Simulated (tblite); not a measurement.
## C2HF3O2: geometry relaxation

The run: geometry relaxation of C2HF3O2, SMILES O=C(O)C(F)(F)F. Method and program: GFN2-xTB geometry optimisation, gas phase (tblite 0.8.0).

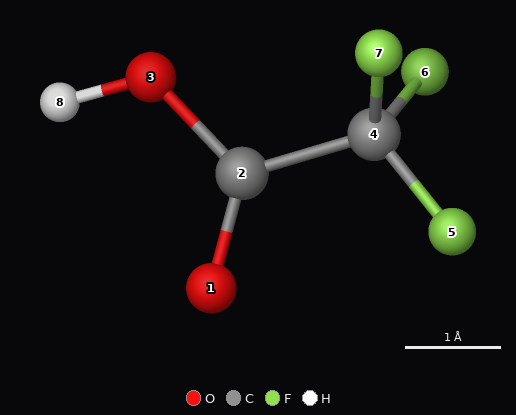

The structure as given in the input (ball-and-stick view, seen at a tilt; atoms are numbered from 1 in the order of the input). Bond lengths as drawn: C–C 1.48 Å, C–F 1.35 to 1.40 Å, C–O 1.25 to 1.43 Å and H–O 1.01 Å.

The input:
```
{"job": {"kind": "relax", "xc": "GFN2-xTB", "basis": "xTB"}, "charge": 0, "multiplicity": 1}
O      0.771700     1.296800    -0.871900
C      0.477100     0.275000    -0.212400
O      1.492900    -0.580100     0.319300
C     -0.938100    -0.057700     0.058600
F     -1.816600     0.825400    -0.459200
F     -1.234200    -1.309100    -0.469500
F     -1.199000    -0.072000     1.430900
H      2.464400    -0.359400     0.155000
```

The first line tells a small driver script what to run in tblite; the rest is the geometry in Å.

Run on 1 CPU thread, shared host.

Launch command:
```bash
OMP_NUM_THREADS=1 python <driver script> task.json out
```

Output:
```
step      E/eV     max force
  0    -737.11125    6.071
  1    -737.48745    5.976
  2    -737.67825    2.216
  3    -737.73636    0.663
  4    -737.77696    0.637
  5    -737.80701    0.632
  6    -737.82011    0.330
  7    -737.82614    0.216
  8    -737.82945    0.206
  9    -737.83092    0.120
 10    -737.83190    0.124
 11    -737.83279    0.119
 12    -737.83357    0.139
 13    -737.83415    0.103
 14    -737.83459    0.063
 15    -737.83498    0.089
 16    -737.83532    0.078
 17    -737.83558    0.046
 18    -737.83577    0.043
 19    -737.83590    0.047
 20    -737.83598    0.042
 21    -737.83602    0.021
 22    -737.83604    0.011
 23    -737.83605    0.012
 24    -737.83606    0.012
 25    -737.83606    0.006
```

Trajectory as extended XYZ (Å, eV, eV/Å), 26 frames, from step=0 to step=25:
```
8
Properties=species:S:1:pos:R:3:forces:R:3 step=0 energy=-737.11125
O     0.7717    1.2968   -0.8719   -0.8600  -3.4440   2.1620
C     0.4771    0.2750   -0.2124    5.2310   2.6430  -1.5850
O     1.4929   -0.5801    0.3193   -1.9260   1.6090  -1.0240
C    -0.9381   -0.0577    0.0586   -2.0390  -1.3830   1.1450
F    -1.8166    0.8254   -0.4592    0.9630  -0.8520   0.3060
F    -1.2342   -1.3091   -0.4695    0.1000   1.5120   0.8700
F    -1.1990   -0.0720    1.4309    0.2850  -0.2890  -1.7720
H     2.4644   -0.3594    0.1550   -1.7550   0.2030  -0.1030
8
Properties=species:S:1:pos:R:3:forces:R:3 step=1 energy=-737.48745
O     0.7594    1.2476   -0.8410    1.5450   4.6600  -3.0870
C     0.5518    0.3128   -0.2350   -0.3870  -4.9250   3.3620
O     1.4653   -0.5572    0.3047   -0.5800   0.8460  -0.5420
C    -0.9673   -0.0775    0.0750    0.7790  -0.4940   0.4030
F    -1.8028    0.8132   -0.4548    0.3090  -0.2350  -0.0370
F    -1.2328   -1.2875   -0.4570   -0.1870   0.4180   0.4710
F    -1.1950   -0.0761    1.4056   -0.0190  -0.3560  -0.5340
H     2.4394   -0.3565    0.1536   -1.4600   0.0860  -0.0360
8
Properties=species:S:1:pos:R:3:forces:R:3 step=2 energy=-737.67825
O     0.7704    1.2765   -0.8607    0.2700  -0.9870   0.6040
C     0.5735    0.2774   -0.2098   -0.7230   1.8230  -1.0310
O     1.4503   -0.5410    0.2944    0.2940  -0.4930   0.3180
C    -0.9696   -0.0891    0.0845    1.3210   0.2630  -0.1900
F    -1.7951    0.8068   -0.4537    0.2890  -0.1370  -0.0700
F    -1.2341   -1.2761   -0.4482   -0.3220  -0.2900   0.2030
F    -1.1938   -0.0810    1.3917   -0.1750  -0.3820   0.2910
H     2.4165   -0.3547    0.1527   -0.9540   0.2030  -0.1260
8
Properties=species:S:1:pos:R:3:forces:R:3 step=3 energy=-737.73636
O     0.7762    1.2745   -0.8598    0.3050  -0.3410   0.1940
C     0.5608    0.2892   -0.2156    0.1080   0.5880  -0.2870
O     1.4543   -0.5467    0.2980   -0.6530  -0.0040   0.0330
C    -0.9520   -0.0857    0.0820    0.5000   0.0110   0.0090
F    -1.7921    0.8056   -0.4548    0.4120  -0.2060  -0.0060
F    -1.2381   -1.2799   -0.4459   -0.1160   0.0160   0.2860
F    -1.1960   -0.0856    1.3956    0.0020  -0.3240  -0.0580
H     2.4050   -0.3524    0.1513   -0.5590   0.2600  -0.1710
8
Properties=species:S:1:pos:R:3:forces:R:3 step=4 energy=-737.77696
O     0.7875    1.2721   -0.8592    0.4000   0.4110  -0.2780
C     0.5601    0.3003   -0.2196    0.0590  -0.2560   0.2000
O     1.4403   -0.5468    0.2987   -0.6070  -0.0020   0.0440
C    -0.9333   -0.0858    0.0826   -0.1000  -0.0490   0.0440
F    -1.7809    0.7997   -0.4553    0.3780  -0.1020  -0.0220
F    -1.2427   -1.2796   -0.4374    0.0650   0.0200   0.2230
F    -1.1968   -0.0954    1.3941    0.1390  -0.2400  -0.0620
H     2.3840   -0.3456    0.1470   -0.3350   0.2180  -0.1490
8
Properties=species:S:1:pos:R:3:forces:R:3 step=5 energy=-737.80701
O     0.8055    1.2755   -0.8626    0.3180   0.4630  -0.2890
C     0.5598    0.3102   -0.2222    0.0120  -0.4450   0.2580
O     1.4189   -0.5484    0.3011   -0.3590   0.0070   0.0470
C    -0.9180   -0.0867    0.0839   -0.4340  -0.0610   0.0430
F    -1.7630    0.7924   -0.4564    0.1650   0.1100  -0.0850
F    -1.2457   -1.2794   -0.4252    0.2060  -0.0750   0.0930
F    -1.1949   -0.1094    1.3919    0.2300  -0.1240   0.0280
H     2.3556   -0.3353    0.1402   -0.1380   0.1250  -0.0950
8
Properties=species:S:1:pos:R:3:forces:R:3 step=6 energy=-737.82011
O     0.8196    1.2798   -0.8657    0.1630   0.1380  -0.0650
C     0.5598    0.3143   -0.2233   -0.0510  -0.2060   0.0800
O     1.4033   -0.5499    0.3037   -0.1000   0.0070   0.0410
C    -0.9157   -0.0879    0.0851   -0.3300  -0.0150   0.0010
F    -1.7511    0.7908   -0.4587   -0.0380   0.2100  -0.1060
F    -1.2442   -1.2813   -0.4172    0.2150  -0.1350   0.0010
F    -1.1902   -0.1192    1.3919    0.2160  -0.0410   0.0890
H     2.3367   -0.3278    0.1351   -0.0750   0.0420  -0.0410
8
Properties=species:S:1:pos:R:3:forces:R:3 step=7 energy=-737.82614
O     0.8283    1.2817   -0.8667    0.0470  -0.0970   0.0870
C     0.5587    0.3151   -0.2240   -0.0800   0.0030  -0.0450
O     1.3950   -0.5506    0.3057    0.0190  -0.0020   0.0340
C    -0.9196   -0.0884    0.0854   -0.1230   0.0310  -0.0380
F    -1.7468    0.7940   -0.4617   -0.1260   0.1630  -0.0650
F    -1.2398   -1.2849   -0.4137    0.1620  -0.1040  -0.0280
F    -1.1843   -0.1243    1.3938    0.1580   0.0060   0.0640
H     2.3267   -0.3237    0.1320   -0.0570   0.0000  -0.0100
8
Properties=species:S:1:pos:R:3:forces:R:3 step=8 energy=-737.82945
O     0.8337    1.2814   -0.8659   -0.0150  -0.1650   0.1230
C     0.5564    0.3146   -0.2247   -0.0620   0.0840  -0.0730
O     1.3906   -0.5510    0.3074    0.0310  -0.0120   0.0270
C    -0.9244   -0.0880    0.0847    0.0340   0.0520  -0.0540
F    -1.7472    0.7988   -0.4644   -0.1310   0.0470   0.0030
F    -1.2341   -1.2887   -0.4125    0.0960  -0.0240  -0.0240
F    -1.1780   -0.1266    1.3960    0.0950   0.0340  -0.0050
H     2.3211   -0.3216    0.1303   -0.0480  -0.0160   0.0040
8
Properties=species:S:1:pos:R:3:forces:R:3 step=9 energy=-737.83092
O     0.8359    1.2798   -0.8642   -0.0180  -0.0970   0.0690
C     0.5542    0.3138   -0.2252   -0.0270   0.0510  -0.0330
O     1.3889   -0.5513    0.3086   -0.0040  -0.0210   0.0230
C    -0.9267   -0.0869    0.0834    0.0780   0.0450  -0.0460
F    -1.7499    0.8019   -0.4655   -0.0990  -0.0390   0.0460
F    -1.2296   -1.2907   -0.4126    0.0530   0.0320  -0.0170
F    -1.1733   -0.1268    1.3967    0.0570   0.0430  -0.0480
H     2.3186   -0.3210    0.1296   -0.0390  -0.0150   0.0060
8
Properties=species:S:1:pos:R:3:forces:R:3 step=10 energy=-737.83190
O     0.8372    1.2780   -0.8626    0.0010   0.0020  -0.0020
C     0.5523    0.3132   -0.2254    0.0090  -0.0040   0.0130
O     1.3875   -0.5518    0.3098   -0.0380  -0.0250   0.0190
C    -0.9272   -0.0854    0.0818    0.0630   0.0250  -0.0260
F    -1.7536    0.8030   -0.4652   -0.0640  -0.0860   0.0620
F    -1.2255   -1.2913   -0.4130    0.0250   0.0560  -0.0170
F    -1.1691   -0.1260    1.3962    0.0340   0.0450  -0.0570
H     2.3165   -0.3209    0.1293   -0.0300  -0.0130   0.0080
8
Properties=species:S:1:pos:R:3:forces:R:3 step=11 energy=-737.83279
O     0.8387    1.2764   -0.8611    0.0270   0.0830  -0.0590
C     0.5507    0.3127   -0.2254    0.0390  -0.0370   0.0380
O     1.3854   -0.5528    0.3113   -0.0550  -0.0220   0.0110
C    -0.9264   -0.0836    0.0798    0.0220   0.0010  -0.0010
F    -1.7581    0.8024   -0.4638   -0.0350  -0.0990   0.0560
F    -1.2213   -1.2908   -0.4137    0.0040   0.0510  -0.0240
F    -1.1645   -0.1245    1.3947    0.0160   0.0390  -0.0340
H     2.3135   -0.3210    0.1291   -0.0180  -0.0160   0.0130
8
Properties=species:S:1:pos:R:3:forces:R:3 step=12 energy=-737.83357
O     0.8405    1.2758   -0.8604    0.0450   0.1070  -0.0770
C     0.5501    0.3126   -0.2253    0.0470  -0.0280   0.0290
O     1.3825   -0.5542    0.3129   -0.0480  -0.0090  -0.0020
C    -0.9250   -0.0819    0.0780   -0.0190  -0.0170   0.0190
F    -1.7629    0.8000   -0.4615   -0.0180  -0.0770   0.0320
F    -1.2173   -1.2895   -0.4148   -0.0080   0.0230  -0.0310
F    -1.1599   -0.1225    1.3929    0.0050   0.0260   0.0080
H     2.3100   -0.3215    0.1292   -0.0050  -0.0260   0.0210
8
Properties=species:S:1:pos:R:3:forces:R:3 step=13 energy=-737.83415
O     0.8427    1.2763   -0.8607    0.0480   0.0740  -0.0540
C     0.5505    0.3132   -0.2255    0.0300   0.0130  -0.0040
O     1.3798   -0.5555    0.3141   -0.0260   0.0090  -0.0150
C    -0.9239   -0.0809    0.0769   -0.0340  -0.0200   0.0260
F    -1.7671    0.7968   -0.4593   -0.0170  -0.0380   0.0040
F    -1.2146   -1.2882   -0.4162   -0.0090  -0.0090  -0.0290
F    -1.1563   -0.1205    1.3917    0.0020   0.0080   0.0420
H     2.3070   -0.3224    0.1298    0.0060  -0.0370   0.0290
8
Properties=species:S:1:pos:R:3:forces:R:3 step=14 energy=-737.83459
O     0.8450    1.2777   -0.8615    0.0370   0.0190  -0.0160
C     0.5514    0.3144   -0.2260    0.0020   0.0520  -0.0350
O     1.3773   -0.5562    0.3147   -0.0040   0.0240  -0.0240
C    -0.9234   -0.0805    0.0765   -0.0270  -0.0120   0.0210
F    -1.7705    0.7936   -0.4575   -0.0210  -0.0030  -0.0140
F    -1.2128   -1.2874   -0.4178   -0.0030  -0.0260  -0.0150
F    -1.1538   -0.1189    1.3917    0.0020  -0.0100   0.0500
H     2.3048   -0.3238    0.1308    0.0140  -0.0440   0.0340
8
Properties=species:S:1:pos:R:3:forces:R:3 step=15 energy=-737.83498
O     0.8478    1.2793   -0.8627    0.0180  -0.0250   0.0150
C     0.5521    0.3163   -0.2270   -0.0210   0.0700  -0.0510
O     1.3751   -0.5563    0.3147    0.0090   0.0310  -0.0270
C    -0.9234   -0.0803    0.0767   -0.0100   0.0030   0.0070
F    -1.7739    0.7907   -0.4561   -0.0220   0.0190  -0.0200
F    -1.2113   -1.2871   -0.4194    0.0050  -0.0270   0.0080
F    -1.1515   -0.1177    1.3925    0.0040  -0.0260   0.0330
H     2.3033   -0.3260    0.1324    0.0180  -0.0460   0.0340
8
Properties=species:S:1:pos:R:3:forces:R:3 step=16 energy=-737.83532
O     0.8508    1.2811   -0.8640   -0.0040  -0.0380   0.0250
C     0.5524    0.3186   -0.2285   -0.0290   0.0580  -0.0430
O     1.3729   -0.5558    0.3141    0.0100   0.0280  -0.0230
C    -0.9239   -0.0801    0.0769    0.0070   0.0160  -0.0080
F    -1.7775    0.7883   -0.4552   -0.0170   0.0250  -0.0140
F    -1.2097   -1.2872   -0.4208    0.0120  -0.0140   0.0320
F    -1.1493   -0.1171    1.3937    0.0050  -0.0350   0.0010
H     2.3025   -0.3289    0.1345    0.0170  -0.0400   0.0290
8
Properties=species:S:1:pos:R:3:forces:R:3 step=17 energy=-737.83558
O     0.8532    1.2824   -0.8649   -0.0200  -0.0180   0.0130
C     0.5521    0.3209   -0.2300   -0.0190   0.0240  -0.0190
O     1.3713   -0.5548    0.3133    0.0010   0.0140  -0.0120
C    -0.9244   -0.0797    0.0769    0.0150   0.0220  -0.0170
F    -1.7806    0.7869   -0.4547   -0.0080   0.0190  -0.0020
F    -1.2082   -1.2876   -0.4211    0.0150   0.0010   0.0440
F    -1.1474   -0.1173    1.3947    0.0040  -0.0340  -0.0270
H     2.3023   -0.3319    0.1367    0.0120  -0.0280   0.0210
8
Properties=species:S:1:pos:R:3:forces:R:3 step=18 energy=-737.83577
O     0.8545    1.2833   -0.8656   -0.0260   0.0140  -0.0080
C     0.5516    0.3226   -0.2312   -0.0010  -0.0080   0.0040
O     1.3700   -0.5539    0.3124   -0.0080  -0.0010  -0.0010
C    -0.9247   -0.0790    0.0767    0.0130   0.0180  -0.0180
F    -1.7829    0.7863   -0.4544    0.0010   0.0090   0.0070
F    -1.2068   -1.2878   -0.4205    0.0140   0.0090   0.0390
F    -1.1460   -0.1181    1.3948    0.0030  -0.0240  -0.0360
H     2.3024   -0.3345    0.1387    0.0040  -0.0170   0.0120
8
Properties=species:S:1:pos:R:3:forces:R:3 step=19 energy=-737.83590
O     0.8550    1.2841   -0.8661   -0.0240   0.0340  -0.0220
C     0.5512    0.3238   -0.2321    0.0140  -0.0240   0.0160
O     1.3691   -0.5533    0.3118   -0.0130  -0.0110   0.0060
C    -0.9246   -0.0782    0.0762    0.0070   0.0080  -0.0110
F    -1.7844    0.7861   -0.4541    0.0080   0.0020   0.0100
F    -1.2056   -1.2879   -0.4193    0.0110   0.0080   0.0220
F    -1.1450   -0.1191    1.3943    0.0020  -0.0090  -0.0270
H     2.3025   -0.3367    0.1403   -0.0030  -0.0080   0.0060
8
Properties=species:S:1:pos:R:3:forces:R:3 step=20 energy=-737.83598
O     0.8547    1.2849   -0.8666   -0.0180   0.0320  -0.0200
C     0.5512    0.3245   -0.2327    0.0150  -0.0200   0.0130
O     1.3684   -0.5531    0.3115   -0.0110  -0.0110   0.0060
C    -0.9243   -0.0775    0.0756    0.0010  -0.0010  -0.0030
F    -1.7853    0.7862   -0.4538    0.0110   0.0000   0.0070
F    -1.2046   -1.2878   -0.4182    0.0070   0.0010   0.0030
F    -1.1443   -0.1200    1.3935    0.0020   0.0030  -0.0090
H     2.3024   -0.3382    0.1414   -0.0070  -0.0030   0.0030
8
Properties=species:S:1:pos:R:3:forces:R:3 step=21 energy=-737.83602
O     0.8541    1.2855   -0.8670   -0.0120   0.0150  -0.0090
C     0.5514    0.3247   -0.2329    0.0060  -0.0060   0.0030
O     1.3679   -0.5532    0.3115   -0.0060  -0.0050   0.0030
C    -0.9240   -0.0772    0.0753    0.0000  -0.0060   0.0020
F    -1.7854    0.7862   -0.4535    0.0100   0.0020   0.0020
F    -1.2041   -1.2878   -0.4176    0.0050  -0.0040  -0.0080
F    -1.1441   -0.1203    1.3930    0.0030   0.0080   0.0040
H     2.3023   -0.3390    0.1420   -0.0060  -0.0030   0.0030
8
Properties=species:S:1:pos:R:3:forces:R:3 step=22 energy=-737.83604
O     0.8536    1.2859   -0.8672   -0.0080   0.0000   0.0000
C     0.5517    0.3248   -0.2329   -0.0030   0.0030  -0.0030
O     1.3677   -0.5534    0.3116   -0.0030   0.0010  -0.0010
C    -0.9239   -0.0772    0.0752    0.0010  -0.0050   0.0030
F    -1.7853    0.7862   -0.4534    0.0080   0.0030   0.0000
F    -1.2038   -1.2878   -0.4176    0.0040  -0.0050  -0.0090
F    -1.1439   -0.1203    1.3929    0.0030   0.0070   0.0070
H     2.3021   -0.3393    0.1423   -0.0040  -0.0040   0.0030
8
Properties=species:S:1:pos:R:3:forces:R:3 step=23 energy=-737.83605
O     0.8532    1.2862   -0.8674   -0.0050  -0.0080   0.0060
C     0.5518    0.3249   -0.2330   -0.0080   0.0070  -0.0060
O     1.3675   -0.5535    0.3116    0.0000   0.0040  -0.0030
C    -0.9238   -0.0773    0.0752    0.0020  -0.0030   0.0030
F    -1.7851    0.7862   -0.4533    0.0060   0.0020  -0.0020
F    -1.2036   -1.2879   -0.4177    0.0030  -0.0030  -0.0070
F    -1.1438   -0.1201    1.3930    0.0030   0.0040   0.0060
H     2.3019   -0.3397    0.1425   -0.0020  -0.0040   0.0030
8
Properties=species:S:1:pos:R:3:forces:R:3 step=24 energy=-737.83606
O     0.8527    1.2864   -0.8676   -0.0020  -0.0100   0.0060
C     0.5517    0.3250   -0.2332   -0.0090   0.0060  -0.0040
O     1.3672   -0.5534    0.3115    0.0000   0.0050  -0.0030
C    -0.9237   -0.0775    0.0753    0.0030  -0.0010   0.0020
F    -1.7848    0.7863   -0.4532    0.0030   0.0000  -0.0020
F    -1.2032   -1.2881   -0.4179    0.0020   0.0000  -0.0020
F    -1.1436   -0.1199    1.3931    0.0020   0.0010   0.0020
H     2.3018   -0.3401    0.1428    0.0010  -0.0020   0.0020
8
Properties=species:S:1:pos:R:3:forces:R:3 step=25 energy=-737.83606
O     0.8523    1.2865   -0.8676    0.0000  -0.0050   0.0030
C     0.5515    0.3251   -0.2333   -0.0050   0.0020  -0.0010
O     1.3671   -0.5534    0.3114    0.0000   0.0020  -0.0020
C    -0.9236   -0.0775    0.0753    0.0010   0.0010   0.0010
F    -1.7845    0.7864   -0.4532    0.0010  -0.0010  -0.0020
F    -1.2030   -1.2881   -0.4181    0.0000   0.0020   0.0000
F    -1.1434   -0.1197    1.3932    0.0010  -0.0010   0.0000
H     2.3017   -0.3403    0.1430    0.0010  -0.0010   0.0010
```

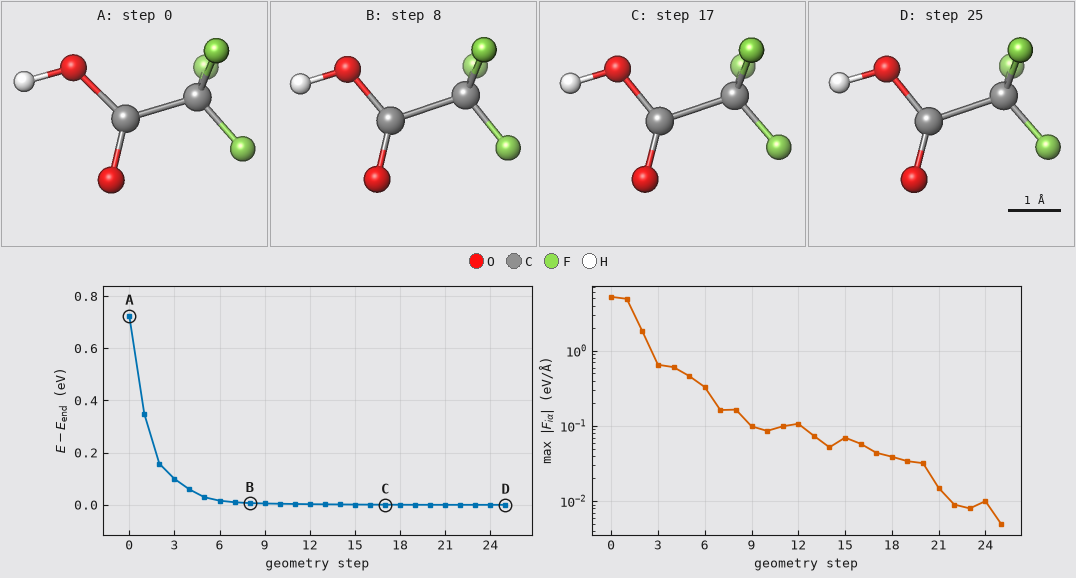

Frames of the relaxation (ball-and-stick view, seen at a tilt) above the curves, on which the letters mark them (steps are counted from 0).

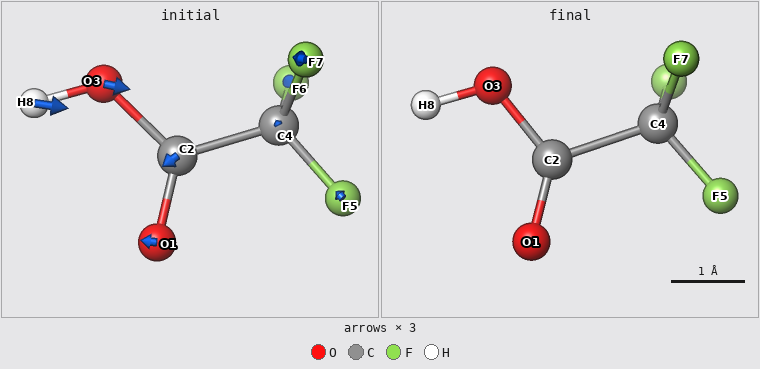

Before (left) and after (right) the relaxation, at one scale (ball-and-stick view, seen at a tilt). The blue arrows give the displacements, magnified 3 times. After 25 geometry steps the energy has fallen by 0.725 eV. Largest force component: 5.2 eV/Å at the start, 0.005 eV/Å at the end. The largest move after the best rigid fit is that of H8, 0.16 Å. Largest moves by element: H 0.16 Å, O 0.13 Å, C 0.09 Å, F 0.08 Å. Distances before and after: C2–O3 1.430 → 1.317 Å, C2–C4 1.479 → 1.560 Å, O1–C2 1.251 → 1.190 Å, C4–F7 1.397 → 1.337 Å. Among the angles that change: O3–C2–C4 118.5° → 109.4°, C2–O3–H8 119.5° → 112.2°, O1–C2–O3 121.1° → 127.1°. (Atoms are counted from 1 in the order of the input.)

Summary:

| quantity | value |
| --- | --- |
| outcome | converged |
| total energy | −737.8361 eV |
| peak memory | 0.19 GiB |

Timing: the GFN2-xTB geometry optimisation behind this (8 atoms in its input) needed 0.09 s (wall time) on one thread of Arm Neoverse V1. The machine was shared with other jobs, which can slow a run.
